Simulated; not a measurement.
# Cd: a trial structure relaxed

Where does Cd go from the start given, omega type (P6/mmm, No. 191)?

Method: DFT PBEsol, scalar-relativistic, plane waves, PAW.

## 1. The system as given

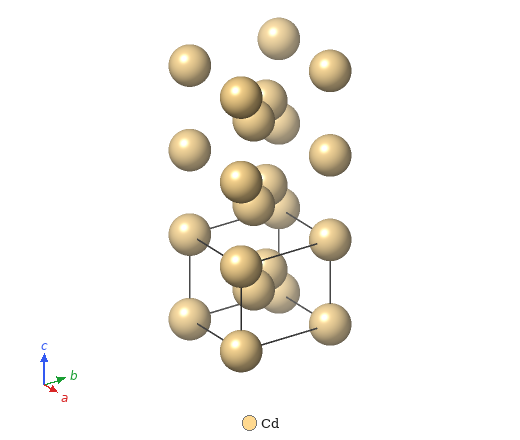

The starting structure, seen slightly off an axis (cadmium orange). 1×1×3 cells are drawn. Atoms on the faces are drawn again on the opposite ones.

As a file:

```
CELL_PARAMETERS angstrom
5.21527 0.00000 0.00000
-2.60764 4.51656 0.00000
0.00000 0.00000 3.19719
ATOMIC_POSITIONS crystal
Cd 0.00000 0.00000 0.00000
Cd 0.33333 0.66667 0.50000
Cd 0.66667 0.33333 0.50000
```

## 2. Quick check of gap, pressure and forces

File input.yaml:

```yaml
crystal:
  lattice:
    - [5.2152712286, 0.0, 0.0]
    - [-2.6076356143, 4.5165573716, 0.0]
    - [0.0, 0.0, 3.1971880141]
  atoms:
    - { symbol: Cd, position: [0.0, 0.0, 0.0] }
    - { symbol: Cd, position: [0.3333333333, 0.6666666667, 0.5] }
    - { symbol: Cd, position: [0.6666666667, 0.3333333333, 0.5] }
basis:
  ecutwfc: 420
kpoints:
  mp_grid: { grid: [6, 6, 6] }
hamiltonian:
  xc: pbesol
scf:
  occupations: { method: gaussian, width: 0.1 }
  lower_state_search: "off"
output:
  forces: true
  stress: true
  eigenvalues: true
```

What it wrote (excerpt; [...] marks lines left out):

```text
Warning: RAYON_NUM_THREADS=1 ignored (pool sized by the plan → 1); use --threads N
[...]
Pseudopotentials: kind: paw
Pseudopotential: Cd, paw, valence charge 20, recommended cutoff 420 eV (normal), Cd.paw
Functional definition: PBEsol
[...]
Crystal: 3 atoms, lattice volume = 75.310 Å³
Basis set: ecut = 420 eV, 1481 PW (Γ), exchange–correlation on 72×72×48 points (8 copies of the dense FFT grid, shifted against one another)
Bands: 36, of which v1, the nominal top of the filled ones, is band 30 counted from 1 (29 counted from 0)
Symmetry: 24 space group operations
Space group: P6/mmm (ITA 191), of the structure as read, at distance tolerance 4.2e-5 Å
k-points: 28 of 216
[...]
SCF iter   1: F=—  HF=-24551.749690 eV  |F-HF|=—  |Δ(HF+E_count)|=         —  Δρ=4.87e-3  dr2=1.40e-2  ethr=1.77e-3  ⟨swp⟩=6.4  Hψ=3688  notcnv=0  defer=1
[...]
SCF iter   6: F=-24551.745842 eV  HF=-24551.745842 eV  |F-HF|=2.50e-9  |Δ(HF+E_count)|=   1.66e-8  Δρ=2.97e-6  dr2=4.41e-9  ethr=1.67e-10  ⟨swp⟩=7.7  Hψ=3699  notcnv=0
[...]
SCF converged after 6 iterations
Free energy (F): -24551.745842 eV
[...]
E sigma→0 (E₀):  -24551.743417 eV
Entropy (-TS):   -0.004850 eV (-1.617 meV/atom)
Fermi energy:    11.777618 eV
[...]
--- Forces (eV/Å), atoms counted from 1 ---
  atom   1  Cd     0.00000000    -0.00000000     0.00000000
  atom   2  Cd    -0.00000000     0.00000000     0.00000000
  atom   3  Cd     0.00000000    -0.00000000     0.00000000
[...]
--- Stress (GPa, compression-positive) ---
       -3.958526      -0.000000       0.000000
       -0.000000      -3.958526       0.000000
        0.000000       0.000000      -6.431842
  P = ⅓ Tr σ = -4.7830 GPa (-47.830 kbar)
--- Band table (eV; the first three rows and the last of 28) ---
[...]
```

Run time: 3.3 s. Hardware: 1 thread of an Arm CPU, shared host; peak memory 0.34 GiB.

Read-out: pressure -4.8 GPa, largest force 0.00 eV/Å, gap on this mesh none (metal). With stress or forces this large, a rough relaxation on a coarse mesh goes ahead of the careful one.

## 3. Coarse relaxation

input.yaml, as its differences from that of step 2:

```diff
@@ -22 +22,6 @@
   eigenvalues: true
+relax:
+  adjacent_minimum: "off"
+  f_tol: 0.04
+  max_steps: 70
+  cell: { stress_tol: 0.4 }
```

What it wrote:

```text
Warning: RAYON_NUM_THREADS=1 ignored (pool sized by the plan → 1); use --threads N
Engine: dft, aarch64-unknown-linux-gnu
Pseudopotentials: kind: paw
Pseudopotential: Cd, paw, valence charge 20, recommended cutoff 420 eV (normal), Cd.paw
Functional definition: PBEsol
  exchange = pbesol_x
  correlation = pbesol_c
Crystal: 3 atoms, lattice volume = 75.310 Å³
Basis set: ecut = 420 eV, 1481 PW (Γ), exchange–correlation on 72×72×48 points (8 copies of the dense FFT grid, shifted against one another)
Bands: 36, of which v1, the nominal top of the filled ones, is band 30 counted from 1 (29 counted from 0)
Symmetry: 24 space group operations
Space group: P6/mmm (ITA 191), of the structure as read, at distance tolerance 4.2e-5 Å
k-points: 28 of 216
Non-local potential: Cd, projectors of the file, l = 0: 3, l = 1: 2, l = 2: 2, l = 3: 1
PAW form: soft (Blöchl's): semilocal exchange-correlation on the pseudo side does not see the compensation charge
PAW frozen core: Cd, regenerated for the run's functional, and the local potential with it (the file was generated under x = pbe(κ = 0.804, μ = 0.2195149727645171), c = pbe(β = 0.06672455060314922))
PAW one-centre angular grid: Cd, 590 points (default); XC on 64 Gauss nodes
Initial density: superposition of atomic densities (neutral atoms: chi_scale 0, normalization atom), corrected by the library's trained network
Initial wavefunctions: pseudopotential atomic-orbital guess
Functional: x = pbesol(κ = 0.804, μ = 0.12345679012345678), c = pbesol(β = 0.046)
SCF iter   1: F=—  HF=-24551.749690 eV  |F-HF|=—  |Δ(HF+E_count)|=         —  Δρ=4.87e-3  dr2=1.40e-2  ethr=1.77e-3  ⟨swp⟩=6.4  Hψ=3688  notcnv=0  defer=1
preconditioner: auto → Resta (q_TF=auto, 2.627 Å⁻¹)  ε∞=5.6  [insulator: Δε(μ)=0.176 eV  Ē_g=11.985 eV  σ=0.100 eV  W_gap=0.76  n_scr=26 (ndim 8)  ℏωp=25.7 eV  f_vac=0.000  D(μ)=1.01/eV (n_scr^D=6)  ε∞_Penn≈5.6]
SCF iter   2: F=—  HF=-24551.746013 eV  |F-HF|=—  |Δ(HF+E_count)|=   3.68e-3  Δρ=1.23e-3  dr2=9.26e-4  ethr=2.33e-5  ⟨swp⟩=2.0  Hψ=1679  notcnv=0  defer=1
SCF iter   3: F=—  HF=-24551.745842 eV  |F-HF|=—  |Δ(HF+E_count)|=   1.72e-4  Δρ=5.32e-4  dr2=1.69e-4  ethr=1.54e-6  ⟨swp⟩=2.5  Hψ=1349  notcnv=0  defer=1
SCF iter   4: F=—  HF=-24551.745835 eV  |F-HF|=—  |Δ(HF+E_count)|=   6.80e-6  Δρ=7.57e-5  dr2=5.82e-6  ethr=2.81e-7  ⟨swp⟩=2.4  Hψ=1440  notcnv=0  defer=1
SCF iter   5: F=—  HF=-24551.745842 eV  |F-HF|=—  |Δ(HF+E_count)|=   7.34e-6  Δρ=1.77e-5  dr2=1.41e-7  ethr=9.70e-9  ⟨swp⟩=2.0  Hψ=1473  notcnv=0  defer=1
SCF iter   6: F=-24551.745842 eV  HF=-24551.745842 eV  |F-HF|=2.51e-9  |Δ(HF+E_count)|=   1.67e-8  Δρ=2.97e-6  dr2=4.41e-9  ethr=1.67e-10  ⟨swp⟩=7.7  Hψ=3700  notcnv=0
SCF 1 converged in 6 iterations: F = -24551.745842 eV  dr2 = 4.41e-9
relax step   1: F+E_penalty+E_count = -24551.74584218 eV  Δ(F+E_penalty+E_count) = +0.000e0 eV  max|allowed force component| = 8.192e-19 eV/Å  Δτ_max = 0.0000 Å  P = -4.783 GPa  Ω = 75.310 Å³  (6 SCF iters, dr2 threshold 1.00e-7 eV, accepted)
Crystal: 3 atoms, lattice volume = 68.368 Å³
Basis set: ecut = 420 eV, 1325 PW (Γ), exchange–correlation on 72×72×48 points (8 copies of the dense FFT grid, shifted against one another)
Initial density: handed on by an earlier stage of this run
Initial wavefunctions: those handed on with the density
iter 1 solved again at ethr=2.78e-5 eV; its pass at ethr=3.10e-3 eV (dr2=1.67e-2 eV) is discarded
SCF iter   1: F=—  HF=-24551.940549 eV  |F-HF|=—  |Δ(HF+E_count)|=         —  Δρ=4.72e-3  dr2=1.83e-2  ethr=2.78e-5  ⟨swp⟩=1.0  Hψ=4590  notcnv=0
preconditioner: auto → Kerker (q_TF=auto, 2.670 Å⁻¹)  [metal: Δε(μ)=0.029 eV  Ē_g=12.487 eV  σ=0.100 eV  W_gap=0.16  n_scr=26 (ndim 8)  ℏωp=26.9 eV  f_vac=0.000  D(μ)=1.91/eV (n_scr^D=8)]
SCF iter   2: F=—  HF=-24551.936005 eV  |F-HF|=—  |Δ(HF+E_count)|=   4.54e-3  Δρ=2.20e-3  dr2=4.61e-3  ethr=2.78e-5  ⟨swp⟩=2.8  Hψ=1500  notcnv=0
SCF iter   3: F=—  HF=-24551.934639 eV  |F-HF|=—  |Δ(HF+E_count)|=   1.37e-3  Δρ=7.95e-4  dr2=5.25e-4  ethr=7.69e-6  ⟨swp⟩=2.3  Hψ=1337  notcnv=0
SCF iter   4: F=—  HF=-24551.934557 eV  |F-HF|=—  |Δ(HF+E_count)|=   8.25e-5  Δρ=2.04e-4  dr2=2.14e-5  ethr=8.76e-7  ⟨swp⟩=2.0  Hψ=1433  notcnv=0
SCF iter   5: F=—  HF=-24551.934555 eV  |F-HF|=—  |Δ(HF+E_count)|=   1.34e-6  Δρ=4.02e-5  dr2=1.30e-6  ethr=3.57e-8  ⟨swp⟩=2.0  Hψ=1518  notcnv=0
SCF iter   6: F=-24551.934555 eV  HF=-24551.934555 eV  |F-HF|=3.71e-8  |Δ(HF+E_count)|=   4.36e-8  Δρ=9.02e-6  dr2=8.99e-8  ethr=5.00e-10  ⟨swp⟩=5.6  Hψ=3738  notcnv=0
SCF 2 converged in 6 iterations: F = -24551.934555 eV  dr2 = 8.99e-8
relax step   2: F+E_penalty+E_count = -24551.93455532 eV  Δ(F+E_penalty+E_count) = -1.887e-1 eV  max|allowed force component| = 2.621e-17 eV/Å  Δτ_max = 0.0000 Å  P = -2.372 GPa  Ω = 68.368 Å³  energy of the carried Pulay correction = +1.522e-3 eV  (6 SCF iters, dr2 threshold 3.00e-7 eV, accepted)
Crystal: 3 atoms, lattice volume = 64.601 Å³
Basis set: ecut = 420 eV, 1263 PW (Γ), exchange–correlation on 72×72×48 points (8 copies of the dense FFT grid, shifted against one another)
iter 1 solved again at ethr=1.10e-5 eV; its pass at ethr=3.10e-3 eV (dr2=6.61e-3 eV) is discarded
SCF iter   1: F=—  HF=-24552.007196 eV  |F-HF|=—  |Δ(HF+E_count)|=         —  Δρ=3.22e-3  dr2=7.45e-3  ethr=1.10e-5  ⟨swp⟩=2.2  Hψ=5057  notcnv=0
preconditioner: auto → Resta (q_TF=auto, 2.695 Å⁻¹)  ε∞=5.7  [insulator: Δε(μ)=0.163 eV  Ē_g=12.836 eV  σ=0.100 eV  W_gap=0.54  n_scr=26 (ndim 8)  ℏωp=27.7 eV  f_vac=0.000  D(μ)=0.76/eV (n_scr^D=6)  ε∞_Penn≈5.7]
SCF iter   2: F=—  HF=-24552.005148 eV  |F-HF|=—  |Δ(HF+E_count)|=   2.05e-3  Δρ=1.26e-3  dr2=1.22e-3  ethr=1.10e-5  ⟨swp⟩=2.0  Hψ=1396  notcnv=0
SCF iter   3: F=—  HF=-24552.004785 eV  |F-HF|=—  |Δ(HF+E_count)|=   3.63e-4  Δρ=4.88e-4  dr2=1.58e-4  ethr=2.03e-6  ⟨swp⟩=2.4  Hψ=1437  notcnv=0
SCF iter   4: F=—  HF=-24552.004740 eV  |F-HF|=—  |Δ(HF+E_count)|=   4.52e-5  Δρ=1.02e-4  dr2=4.66e-6  ethr=2.63e-7  ⟨swp⟩=2.1  Hψ=1394  notcnv=0
SCF iter   5: F=-24552.004740 eV  HF=-24552.004740 eV  |F-HF|=2.56e-9  |Δ(HF+E_count)|=   1.39e-7  Δρ=1.42e-5  dr2=7.81e-8  ethr=5.00e-10  ⟨swp⟩=3.5  Hψ=4390  notcnv=0
SCF 3 converged in 5 iterations: F = -24552.004740 eV  dr2 = 7.81e-8
relax step   3: F+E_penalty+E_count = -24552.00473984 eV  Δ(F+E_penalty+E_count) = -7.018e-2 eV  max|allowed force component| = 1.041e-17 eV/Å  Δτ_max = 0.0000 Å  P = +0.346 GPa  Ω = 64.601 Å³  energy of the carried Pulay correction = +2.403e-3 eV  (5 SCF iters, dr2 threshold 3.00e-7 eV, accepted)
Crystal: 3 atoms, lattice volume = 65.047 Å³
iter 1 solved again at ethr=1.24e-7 eV; its pass at ethr=3.10e-3 eV (dr2=7.43e-5 eV) is discarded
SCF iter   1: F=—  HF=-24552.005087 eV  |F-HF|=—  |Δ(HF+E_count)|=         —  Δρ=3.78e-4  dr2=1.01e-4  ethr=1.24e-7  ⟨swp⟩=2.8  Hψ=5007  notcnv=0
preconditioner: auto → Resta (q_TF=auto, 2.692 Å⁻¹)  ε∞=5.6  [insulator: Δε(μ)=0.144 eV  Ē_g=12.844 eV  σ=0.100 eV  W_gap=0.51  n_scr=26 (ndim 8)  ℏωp=27.6 eV  f_vac=0.000  D(μ)=0.74/eV (n_scr^D=6)  ε∞_Penn≈5.6]
SCF iter   2: F=—  HF=-24552.005058 eV  |F-HF|=—  |Δ(HF+E_count)|=   2.96e-5  Δρ=1.42e-4  dr2=1.51e-5  ethr=1.24e-7  ⟨swp⟩=2.0  Hψ=1424  notcnv=0
SCF iter   3: F=—  HF=-24552.005053 eV  |F-HF|=—  |Δ(HF+E_count)|=   4.76e-6  Δρ=5.46e-5  dr2=1.89e-6  ethr=2.52e-8  ⟨swp⟩=2.3  Hψ=1400  notcnv=0
SCF iter   4: F=-24552.005053 eV  HF=-24552.005053 eV  |F-HF|=1.22e-8  |Δ(HF+E_count)|=   3.27e-7  Δρ=1.11e-5  dr2=5.48e-8  ethr=5.00e-10  ⟨swp⟩=5.1  Hψ=3970  notcnv=0
SCF 4 converged in 4 iterations: F = -24552.005053 eV  dr2 = 5.48e-8
relax step   4: F+E_penalty+E_count = -24552.00505264 eV  Δ(F+E_penalty+E_count) = -3.128e-4 eV  max|allowed force component| = 2.082e-17 eV/Å  Δτ_max = 0.0000 Å  P = -0.100 GPa  Ω = 65.047 Å³  energy of the carried Pulay correction = +2.296e-3 eV  (4 SCF iters, dr2 threshold 3.00e-7 eV, accepted)
Basis set: ecut = 420 eV, 1263 PW (Γ), exchange–correlation on 72×72×40 points (8 copies of the dense FFT grid, shifted against one another)
Initial wavefunctions: pseudopotential atomic-orbital guess (no wavefunctions were taken with the density)
iter 1 solved again at ethr=1.74e-8 eV; its pass at ethr=3.10e-3 eV (dr2=1.05e-5 eV) is discarded
SCF iter   1: F=—  HF=-24552.002865 eV  |F-HF|=—  |Δ(HF+E_count)|=         —  Δρ=2.97e-4  dr2=8.90e-6  ethr=1.74e-8  ⟨swp⟩=3.1  Hψ=6095  notcnv=0
preconditioner: auto → Resta (q_TF=auto, 2.692 Å⁻¹)  ε∞=5.6  [insulator: Δε(μ)=0.142 eV  Ē_g=12.839 eV  σ=0.100 eV  W_gap=0.51  n_scr=26 (ndim 8)  ℏωp=27.6 eV  f_vac=0.000  D(μ)=0.74/eV (n_scr^D=6)  ε∞_Penn≈5.6]
SCF iter   2: F=—  HF=-24552.002878 eV  |F-HF|=—  |Δ(HF+E_count)|=   1.32e-5  Δρ=1.45e-4  dr2=2.50e-6  ethr=1.48e-8  ⟨swp⟩=2.0  Hψ=1636  notcnv=0
SCF iter   3: F=—  HF=-24552.002864 eV  |F-HF|=—  |Δ(HF+E_count)|=   1.40e-5  Δρ=3.41e-5  dr2=1.30e-7  ethr=4.17e-9  ⟨swp⟩=2.4  Hψ=1495  notcnv=0
SCF iter   4: F=-24552.002864 eV  HF=-24552.002864 eV  |F-HF|=2.00e-9  |Δ(HF+E_count)|=   6.44e-8  Δρ=2.99e-6  dr2=1.85e-9  ethr=3.20e-12  ⟨swp⟩=2.7  Hψ=3659  notcnv=0
SCF 5 converged in 4 iterations: F = -24552.002864 eV  dr2 = 1.85e-9
relax step   5: F+E_penalty+E_count = -24552.00286381 eV  Δ(F+E_penalty+E_count) = +2.189e-3 eV  max|allowed force component| = 2.082e-17 eV/Å  Δτ_max = 0.0000 Å  P = -0.109 GPa  Ω = 65.047 Å³  stress off target by 3.28e-1 GPa  SCF on the basis re-selected at this cell (its energy is not comparable with the rows above)  (4 SCF iters)
basis re-selected at this cell: Δ(F+E_penalty+E_count) = +2.189e-3 eV, ΔP = -0.008 GPa vs the last step (what re-selecting the basis moved, of the pressure what is left beyond the Pulay correction that the steps carried, after the strain that the cell walked since its last selection, with what the two solves' SCF thresholds leave and, on support functions, any second-order correction that the steps lacked; it is no measure of the basis error at this ecutwfc). The dense FFT grid was sized anew with the basis: this SCF ran on 36×36×20 points, the steps before it on 36×36×24, so part of this shift can come from that change (see relax.cell in the input reference). This SCF's stress stands 3.28e-1 GPa from its target on what of the cell is left free (relax.cell.stress_tol is 4.00e-1 GPa) and its largest allowed force component is 2.08e-17 eV/Å (relax.f_tol is 4.00e-2 eV/Å): within both
SCF converged after 4 iterations
Free energy (F): -24552.002864 eV
Harris-Foulkes:  -24552.002864 eV  (|F-HF|=2.00e-9)
Internal energy: -24551.999180 eV  (E = F + TS)
E sigma→0 (E₀):  -24552.001022 eV
Entropy (-TS):   -0.003684 eV (-1.228 meV/atom)
Fermi energy:    14.490047 eV
--- Per-component energies (eV) ---
  E_band       = -1191.989621
  E_kinetic    = 1515.109169
  E_local      = -8816.349763  (includes V_loc(G=0)·N_el)
  E_nonlocal   = 105.611593
  E_hartree    = 4141.084112
  E_xc         = -527.573060
  E_vxc        = -664.718440  (∫ρ·V_xc dr)
  E_paw        = -12038.107850  (= ΣΔE_a)
  E_vpaw       = -1613.807274  (= ΣTr[D̂ρ^β])
  E_aug_tail   = 0.000038  (compensation charges beyond the density's cutoff)
  E_ewald      = -8932.799300
  E_core_change = 1.025879  (= ΣΔE_core)
  E_smearing   = -0.003684  (= −TS)
  E_closure    = -0.000000  (closes the sum)
  Σ components = -24552.002864   (vs F -24552.002864, Δ=0.00e0)
--- Forces (eV/Å), atoms counted from 1 ---
  atom   1  Cd     0.00000000     0.00000000     0.00000000
  atom   2  Cd    -0.00000000     0.00000000    -0.00000000
  atom   3  Cd    -0.00000000    -0.00000000     0.00000000
  max |Σ_I F_I| component: 2.31e-18 eV/Å
--- Stress (GPa, compression-positive) ---
        0.000536      -0.000000       0.000000
       -0.000000       0.000536      -0.000000
        0.000000       0.000000      -0.327752
  P = ⅓ Tr σ = -0.1089 GPa (-1.089 kbar)
--- Band table (eV; the first three rows and the last of 28) ---
  k-point 0: bands = ["-88.4702", "-88.4658", "-88.4621", "-49.5574", "-49.5574", "-49.5501", "-49.5501", "-49.5371", "-49.5250", "-49.5250", "-49.5245", "-49.5205", "4.4722", "4.9270", "4.9599", "5.3220", "5.3220", "5.4484", "5.4484", "5.4716", "5.4716", "5.5326", "5.7663", "5.7663", "5.7706", "5.7706", "6.1819", "6.1819", "14.3537", "14.5468", "15.0093", "15.0093", "15.0194", "15.0194", "23.6134", "28.0605"]
  k-point 1: bands = ["-88.4694", "-88.4651", "-88.4613", "-49.5564", "-49.5564", "-49.5495", "-49.5485", "-49.5485", "-49.5372", "-49.5328", "-49.5246", "-49.5246", "4.7525", "5.2162", "5.2162", "5.2172", "5.2992", "5.2992", "5.3192", "5.3745", "5.3745", "5.7514", "5.7514", "5.8242", "5.8242", "6.0898", "6.0898", "6.0915", "14.7090", "14.9017", "15.5857", "15.5857", "15.6674", "15.6674", "19.8270", "27.7359"]
  k-point 2: bands = ["-88.4678", "-88.4636", "-88.4598", "-49.5740", "-49.5625", "-49.5574", "-49.5543", "-49.5543", "-49.5452", "-49.5452", "-49.5240", "-49.5240", "4.8787", "4.8787", "4.9963", "4.9963", "5.2498", "5.4200", "5.4200", "5.5840", "5.5840", "5.7211", "5.8925", "5.8925", "6.0422", "6.0422", "6.0843", "8.0014", "15.0833", "16.0286", "16.0951", "17.0390", "17.0390", "17.3999", "17.3999", "22.9134"]
  k-point 27: bands = ["-88.4670", "-88.4609", "-88.4609", "-49.5876", "-49.5731", "-49.5731", "-49.5545", "-49.5429", "-49.5429", "-49.5385", "-49.5385", "-49.5212", "4.7099", "5.0294", "5.0343", "5.0343", "5.1409", "5.1409", "5.3904", "5.3904", "5.5911", "5.6552", "5.6552", "6.1730", "6.2352", "6.3655", "6.3655", "12.9882", "13.8957", "13.8957", "14.0650", "14.0650", "14.7692", "20.9264", "21.9047", "21.9047"]
--- Relaxed structure (4 steps of the walk, 4 accepted, 1 SCFs on fresh bases) ---
  F+E_penalty+E_count = -24552.00286381 eV   max|allowed force component| = 2.082e-17 eV/Å   (the final SCF, on the basis selected at the relaxed cell)
  cell:  # Å, volume = 65.0472 Å³
    - [5.086265219936542, -3.171309190421776e-33, -1.6649373249714327e-33]
    - [-2.543132609968271, 4.404834890850291, -8.840527888644836e-34]
    - [-1.020678968800556e-33, -1.2150940104768523e-33, 2.903351935606986]
  atoms:
    - { symbol: Cd, position: [-8.1752419208748e-36, -2.250526103347163e-35, 2.0590230357872116e-84] }
    - { symbol: Cd, position: [0.3333333333333333, 0.6666666666666666, 0.49999999999999994] }
    - { symbol: Cd, position: [0.6666666666666666, 0.3333333333333333, 0.49999999999999994] }
```

Wall time 18 s (1 thread of an Arm CPU, shared host); peak memory 0.35 GiB.

Step by step:

| step | E - E(step 1) (eV/cell) | largest force component (eV/Å) | pressure (GPa) | volume (Å³) |
| --- | --- | --- | --- | --- |
| 1 | 0.0000 | 0.0000 | -4.78 | 75.31 |
| 2 | -0.1887 | 0.0000 | -2.37 | 68.37 |
| 3 | -0.2589 | 0.0000 | 0.35 | 64.60 |
| 4 | -0.2592 | 0.0000 | -0.10 | 65.05 |
| 5 | -0.2570 | 0.0000 | -0.11 | 65.05 |

Step 1 is the start. Step 5 repeats the geometry before it on a plane-wave basis chosen anew for that cell, so its energy need not be comparable with the rows above.

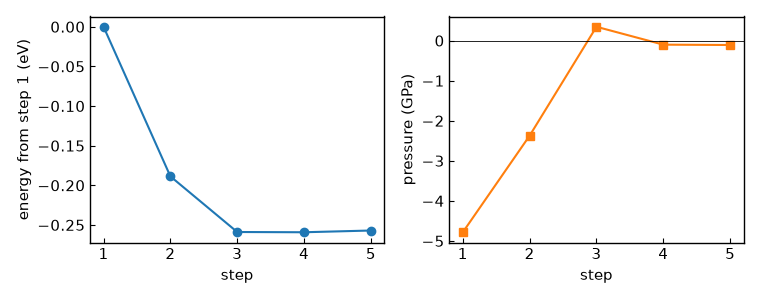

Energy and pressure along the relaxation.

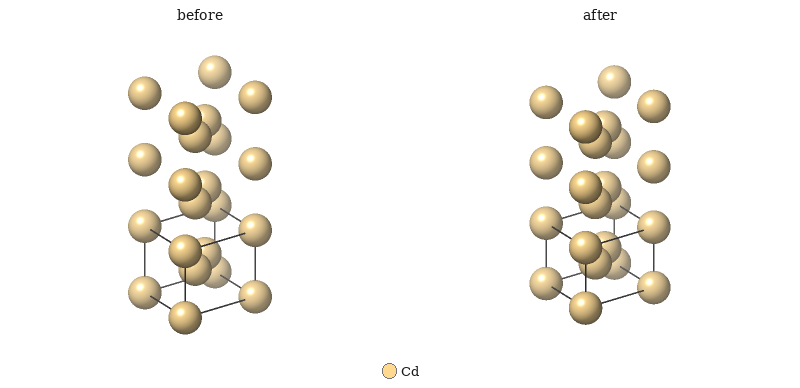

The structure before (left) and after (right) the relaxation, drawn at the same scale.

|  | before | after | change |
| --- | --- | --- | --- |
| a (Å) | 5.215 | 5.086 | -2.5 % |
| b (Å) | 5.215 | 5.086 | -2.5 % |
| c (Å) | 3.197 | 2.903 | -9.2 % |
| volume (Å³/atom) | 25.10 | 21.68 | -13.6 % |
| shortest distance (Å) | 3.011 | 2.903 | -3.6 % |
| space group (0.01 Å) | P6/mmm | P6/mmm | same |

Forces and stress were held to the start's 24 operations: a distortion of lower symmetry was not tested.

[end of part 1 of 2]
